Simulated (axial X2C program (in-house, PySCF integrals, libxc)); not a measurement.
## RaLi: relativistic diatomic calculation

System: RaLi, single determinant with Ω = 1/2.
Method: PBE0, two-component X2C with atomic mean-field Coulomb and Gaunt terms, Ra dyall-cv3z, Li dyall-cv3z (cores contracted) (axial X2C program (in-house, PySCF integrals, libxc)).

## The input
```
{"zs": [88, 3], "q": 0, "bas": ["dyall-cv3z", "dyall-cv3z"], "levels": ["PBE0", "HF", "r2SCAN"], "cc": true, "r0": 3.34, "thr": -2.0, "nmax": 90, "npts": 10, "nst": 2, "ntry": 6}
```

The line is the task of a batch: nuclear charges, charge, bases, the levels to run, a first guess of the distance and further settings. This report covers PBE0 with spin-orbit coupling. The log is that of the reference distance 3.883 Å, started from orbitals converged before.

Hardware: 1 thread of Arm Neoverse V1, 24 GiB of memory available, shared host.

The run was one of a batch that the task file lists, launched with:
```bash
python <driver script> task.json out
```

## Output
```
two-component X2C + atomic mean field  PBE0
basis functions 220  fitting functions 1124  grid points 5091
iter        total energy     max residual
   1     -25006.814308430     4.84e-05
   2     -25006.814308430     3.52e-06
converged
one-electron -34063.57189288  Coulomb 9496.47043646  exact exchange -110.70369410  xc functional -338.96613122  nuclear repulsion 35.97805400  atomic mean-field constant -26.02108069
```

## The points of the curve

| R (Å) | E (hartree) | dipole (D; origin at the first atom, positive when the second is positive) | highest filled (eV) | lowest empty (eV) |
| --- | --- | --- | --- | --- |
| 3.378 | −25006.810239 | −1.18 | −3.03 | −1.54 |
| 3.534 | −25006.812657 | −1.20 | −3.06 | −1.57 |
| 3.650 | −25006.813687 | −1.21 | −3.09 | −1.59 |
| 3.767 | −25006.814197 | −1.22 | −3.12 | −1.61 |
| 3.883 | −25006.814308 | −1.22 | −3.15 | −1.63 |
| 4.019 | −25006.814071 | −1.21 | −3.19 | −1.65 |
| 4.155 | −25006.813547 | −1.19 | −3.22 | −1.67 |
| 4.330 | −25006.812620 | −1.14 | −3.27 | −1.68 |
| 4.543 | −25006.811299 | −1.04 | −3.32 | −1.69 |
| 4.854 | −25006.809355 | −0.86 | −3.40 | −1.68 |

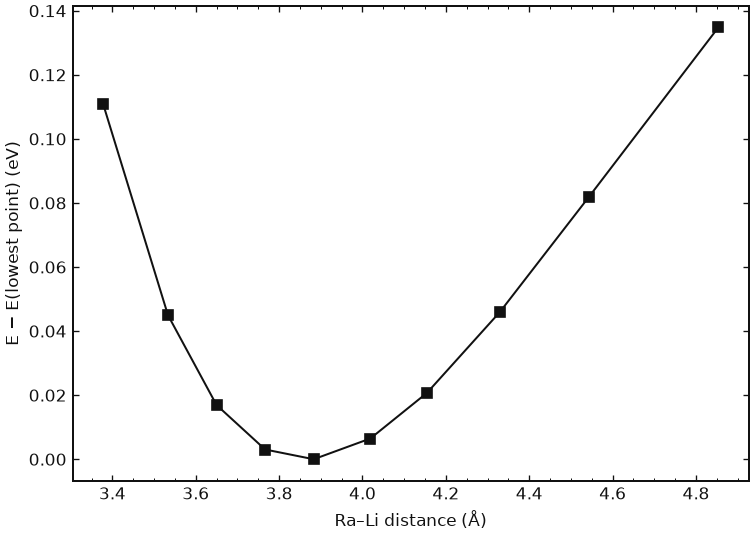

*Energy at 10 bond lengths, for one set of occupations held fixed; the line joins the points.*

A polynomial of degree 6 through 9 points gives rₑ = 3.863 Å, ωₑ = 158.2 cm⁻¹, ωₑxₑ = 1.9 cm⁻¹ and Bₑ = 0.1660 cm⁻¹. The minimum lies 0.31 eV below Ra + Li, each computed as one determinant at the same level.

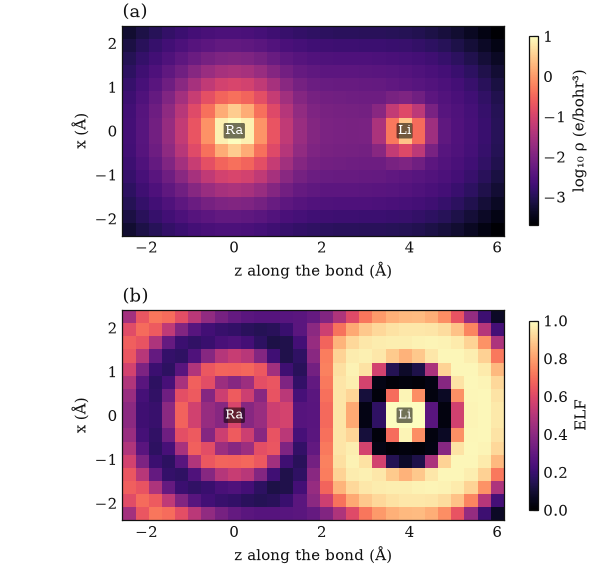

*(a) electron density on a logarithmic scale; (b) electron localisation function, in a plane that holds the axis, at 3.88 Å, on points 0.3 Å apart (one half computed, the other mirrored); the structure near the nuclei is finer than these points.*

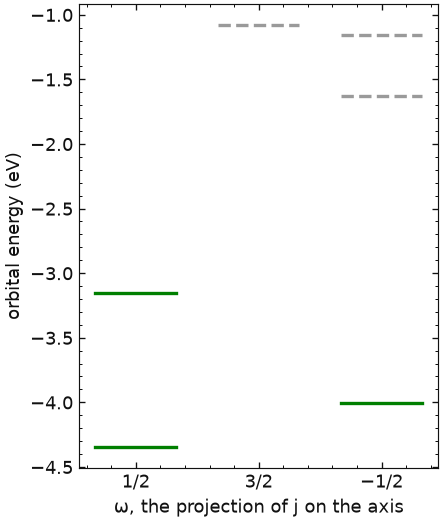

*Orbital energies near the frontier at 3.88 Å, filled (solid) and empty (dashed).*

The highest filled spinor (1/2; 34 % Li s, 23 % Ra p) lies at −3.15 eV, the lowest empty one (−1/2; 36 % Ra p, 31 % Li s) at −1.63 eV.

## Key numbers

- outcome: converged
- bond length rₑ: 3.863 Å
- ωₑ: 158.2 cm⁻¹
- energy at the minimum: −25006.81431 hartree
- depth below the fragments: 0.31 eV
- wall time: 13 s
- peak memory: 0.76 GiB
